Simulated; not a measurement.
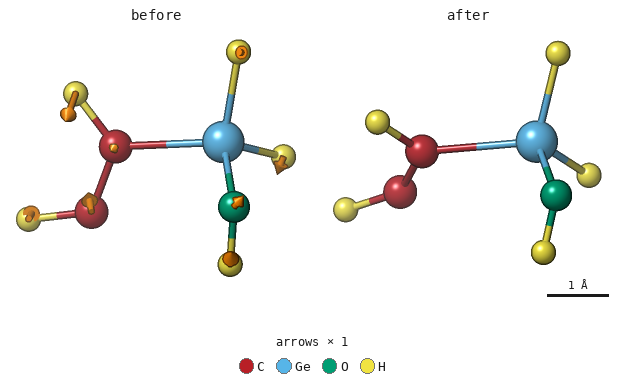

The structure of C2H5GeO (multiplicity 2) (coarse preliminary run) before (left) and after (right) a relaxation, at one scale. The orange arrows give the displacements, at their true length.

Style: ball-and-stick. Shown at a tilt.

The start comes from a force field.

All numbers below come from UKS PBE-D4/def2-SVP. (force threshold 0.03 eV/Å; at most 200 steps)

Question: Summarise the run.

Answer: The atom that moves furthest after the best rigid fit is an H atom (0.92 Å). By element the largest moves are H 0.92 Å, C 0.54 Å, O 0.29 Å, Ge 0.08 Å. Among the contacts that change: Ge–O 1.722 → 1.807 Å, Ge–H 1.610 → 1.549 Å, C–Ge 1.912 → 1.968 Å, H–O 1.030 → 0.975 Å. Among the angles between lasting bonds that change: C–C–H 122.4° → 140.7°, H–Ge–H 107.6° → 113.2°, O–Ge–H 107.2° → 102.6°. Among other motions, groups turn about C–Ge by about 50°. After 11 accepted moves (12 points after the start) the energy has fallen by 13.3 kcal/mol. The largest force component goes from 3.6 to 0.029 eV/Å. The line search rejected the trial step at point 5 of the run, counted from 0.

The run behind this (9 atoms in its input) took 18 s on 4 threads of Arm Neoverse V2. Launch command: `dft run in.yaml --threads 4 --pin off --events-out ev --progress --plain --max-ram 10444MiB`. The host was shared, and the program was a development build.
